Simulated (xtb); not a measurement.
## Energy and gradient calculation, with input and output: Ge2SiH8S

- system: Ge2SiH8S, multiplicity 3
- method: GFN0-xTB (xtb 6.7.1)

The geometry is that of the parent species in another charge or spin state. The geometry comes from this level: GFN2-xTB.

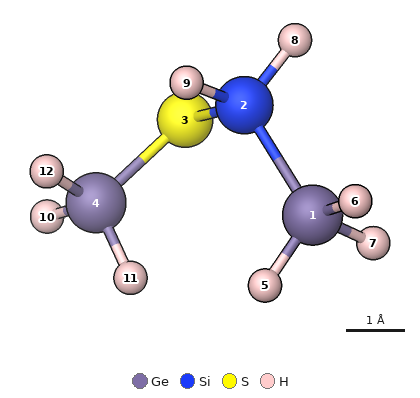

**Figure 1.** The structure as given in the input (ball-and-stick view, seen at a tilt; atoms are numbered from 1 in the order of the input). Sticks mark near contacts.

### Input file (geom.xyz)
```
12
start
Ge    -1.19717     1.67246     0.11939
Si    -0.40955    -0.14200     1.36893
S     -0.29650    -1.97681     0.23406
Ge     1.33865    -1.49137    -1.13862
H     -0.33451     2.10583    -1.02891
H     -1.31167     2.90510     0.96279
H     -2.55681     1.50776    -0.48472
H     -1.32356    -0.52430     2.43805
H      0.92521     0.12090     1.91366
H      1.58168    -2.70808    -1.97276
H      0.99256    -0.32885    -2.02945
H      2.59167    -1.14065    -0.38241
```

Run as:
```bash
xtb --gfn 0 --uhf 2 --grad -- geom.xyz > run.log 2> xtb.err
```

### Output
```
* xtb version 6.7.1
   ID    Z sym.   atoms
    1   32 Ge     1, 4
    2   14 Si     2
    3   16 S      3
    4    1 H      5-12

           -------------------------------------------------
          |                Calculation Setup                |
           -------------------------------------------------

          program call               : xtb --gfn 0 --uhf 2 --grad -- geom.xyz
          coordinate file            : geom.xyz
          omp threads                :                     1

           -------------------------------------------------
          |                 G F N 0 - x T B                 |
           -------------------------------------------------

      * Hamiltonian:
        H0-scaling (s, p, d)           2.000000    2.486800    2.270000
        zeta-weighting                 1.000000
      * Dispersion:
        s8                             2.850000
        a1                             0.800000
        a2                             4.600000
        s9                             0.000000
      * Repulsion:
        kExp                           1.500000
        rExp                           1.000000
      * Coulomb:
        alpha                          0.000000
        third order                    atomic
        anisotropic                    false
      * Polar bond correction:
        rad-shift                      0.053700
        strength                      -0.012900
        en-exp                         3.484700
        en-scale                       0.509700

          ...................................................
          :                      SETUP                      :
          :.................................................:
          :  # basis functions                  56          :
          :  # atomic orbitals                  52          :
          :  # shells                           28          :
          :  # electrons                        26          :
          :  electronic temp.          300.0000000     K    :
          :  accuracy                    1.0000000          :
          :  -> integral cutoff          0.2500000E+02      :
          :  -> integral neglect         0.1000000E-07      :
          ...................................................
  Checking positiv definite overlap ...  done.

         #    Occupation            Energy/Eh            Energy/eV
      -------------------------------------------------------------
         1        2.0000           -0.7477815             -20.3482
       ...           ...                  ...                  ...
         8        2.0000           -0.4987555             -13.5718
         9        2.0000           -0.4796847             -13.0529
        10        2.0000           -0.4623988             -12.5825
        11        2.0000           -0.4439990             -12.0818
        12        1.9998           -0.4303534             -11.7105
        13        1.0002           -0.4142273             -11.2717
        14        0.9982           -0.2487048              -6.7676 (HOMO)
        15        0.0018           -0.2366582              -6.4398 (LUMO)
        16                         -0.2126364              -5.7861
        17                         -0.1842137              -5.0127
        18                         -0.1665421              -4.5318
        19                         -0.1575982              -4.2885
       ...                                ...                  ...
        52                          1.8033371              49.0713
      -------------------------------------------------------------
                  HL-Gap            0.0120466 Eh            0.3278 eV
             Fermi-level            0.0000000 Eh            0.0000 eV

 EHT (total)                   0 d,  0 h,  0 min,  0.006 sec
 EHT setup                      ...        0 min,  0.000 sec (  1.779%)
 Coordination number            ...        0 min,  0.000 sec (  0.771%)
 EEQ model density              ...        0 min,  0.000 sec (  0.644%)
 D4 Dispersion                  ...        0 min,  0.000 sec (  2.443%)
 Integral evaluation            ...        0 min,  0.002 sec ( 30.813%)
 Cholesky factorization         ...        0 min,  0.000 sec (  0.999%)
 Zeroth order Hamiltonian       ...        0 min,  0.001 sec (  8.719%)
 Gradient calculation           ...        0 min,  0.003 sec ( 50.447%)

         :::::::::::::::::::::::::::::::::::::::::::::::::::::
         ::                     SUMMARY                     ::
         :::::::::::::::::::::::::::::::::::::::::::::::::::::
         :: total energy             -13.661411001526 Eh    ::
         :: gradient norm              0.078082957035 Eh/a0 ::
         :: HOMO-LUMO gap              0.327804302966 eV    ::
         ::.................................................::
         :: H0 energy                -13.595676619100 Eh    ::
         :: repulsion energy           0.103951702389 Eh    ::
         :: electrostat energy        -0.166047300413 Eh    ::
         :: -> Gsolv                   0.000000000000 Eh    ::
         ::    -> Gsasa                0.000000000000 Eh    ::
         ::    -> Gshift               0.000000000000 Eh    ::
         :: dispersion energy         -0.003638784402 Eh    ::
         :: short-range corr.          0.000000000000 Eh    ::
         :: add. restraining           0.000000000000 Eh    ::
         :: total charge              -0.000000000000 e     ::
         :::::::::::::::::::::::::::::::::::::::::::::::::::::

           -------------------------------------------------
          |                Property Printout                |
           -------------------------------------------------

    * Orbital Energies and Occupations

         #    Occupation            Energy/Eh            Energy/eV
      -------------------------------------------------------------
         1        2.0000           -0.7477815             -20.3482
         2        2.0000           -0.6504543             -17.6998
         3        2.0000           -0.6408564             -17.4386
         4        2.0000           -0.6008134             -16.3490
         5        2.0000           -0.5058820             -13.7658
         6        2.0000           -0.5040868             -13.7169
         7        2.0000           -0.5013046             -13.6412
         8        2.0000           -0.4987555             -13.5718
         9        2.0000           -0.4796847             -13.0529
        10        2.0000           -0.4623988             -12.5825
        11        2.0000           -0.4439990             -12.0818
        12        1.9998           -0.4303534             -11.7105
        13        1.0002           -0.4142273             -11.2717
        14        0.9982           -0.2487048              -6.7676 (HOMO)
        15        0.0018           -0.2366582              -6.4398 (LUMO)
        16                         -0.2126364              -5.7861
        17                         -0.1842137              -5.0127
        18                         -0.1665421              -4.5318
        19                         -0.1575982              -4.2885
        20                         -0.1372594              -3.7350
        21                         -0.1347806              -3.6676
        22                         -0.1165144              -3.1705
        23                         -0.1057051              -2.8764
        24                         -0.1044257              -2.8416
        25                         -0.1040290              -2.8308
       ...                                ...                  ...
        52                          1.8033371              49.0713
      -------------------------------------------------------------
                  HL-Gap            0.0120466 Eh            0.3278 eV
             Fermi-level            0.0000000 Eh            0.0000 eV

     #   Z          covCN         q      C6AA      α(0)
     1  32 Ge       3.750     0.533   175.968    23.656
     2  14 Si       3.676     0.337   143.220    22.131
     3  16 S        1.765    -0.327   152.536    20.824
     4  32 Ge       3.733     0.602   174.509    23.559
     5   1 H        0.938    -0.154     7.866     4.385
     6   1 H        0.938    -0.156     8.007     4.424
     7   1 H        0.939    -0.152     7.799     4.366
     8   1 H        0.920    -0.109     5.907     3.801
     9   1 H        0.918    -0.124     6.478     3.981
    10   1 H        0.939    -0.140     7.212     4.199
    11   1 H        0.937    -0.160     8.184     4.473
    12   1 H        0.937    -0.149     7.647     4.323

 Mol. C6AA /au·bohr⁶  :       5237.750440
 Mol. C8AA /au·bohr⁸  :     266807.568413
 Mol. α(0) /au        :        124.122754

Wiberg/Mayer (AO) data.
largest (>0.10) Wiberg bond orders for each atom

 ---------------------------------------------------------------------------
     #   Z sym  total        # sym  WBO       # sym  WBO       # sym  WBO
 ---------------------------------------------------------------------------
     1  32 Ge   3.786 --     7 H    0.891     5 H    0.887     6 H    0.877
                             2 Si   0.818     3 S    0.166
     2  14 Si   3.579 --     3 S    0.905     1 Ge   0.818     8 H    0.815
                             9 H    0.808     4 Ge   0.111
     3  16 S    2.387 --     4 Ge   1.127     2 Si   0.905     1 Ge   0.166
     4  32 Ge   3.979 --     3 S    1.127    12 H    0.899    10 H    0.899
                            11 H    0.891     2 Si   0.111
     5   1 H    0.973 --     1 Ge   0.887
     6   1 H    0.969 --     1 Ge   0.877
     7   1 H    0.974 --     1 Ge   0.891
     8   1 H    0.921 --     2 Si   0.815
     9   1 H    0.926 --     2 Si   0.808
    10   1 H    0.968 --     4 Ge   0.899
    11   1 H    0.969 --     4 Ge   0.891
    12   1 H    0.969 --     4 Ge   0.899
 ---------------------------------------------------------------------------

Topologies differ in total number of bonds
Writing topology from bond orders to xtbtopo.mol

 dipole moment from electron density (au)
     X       Y       Z
   0.0016   0.8410  -0.8064  total (Debye):    2.961

           -------------------------------------------------
          | TOTAL ENERGY              -13.661411001526 Eh   |
          | GRADIENT NORM               0.078082957035 Eh/α |
          | HOMO-LUMO GAP               0.327804302966 eV   |
           -------------------------------------------------

------------------------------------------------------------------------
------------------------------------------------------------------------
 total:
 *  cpu-time:     0 d,  0 h,  0 min,  0.017 sec
 * ratio c/w:     1.000 speedup
 SCF:
 *  cpu-time:     0 d,  0 h,  0 min,  0.006 sec
 * ratio c/w:     1.000 speedup
```

### Standard error
```
normal termination of xtb
```

### Key numbers

- outcome: converged
- electrons treated: 26
- total energy: −13.661411 hartree
- dispersion energy: −0.003639 hartree
- basis functions: 56
- largest force: 2.934 eV/Å
- dipole moment: 2.96 D
- hardware: 1 thread of Intel Xeon (Sapphire Rapids), 256 GiB of memory available, shared host
- peak memory: 0.07 GiB
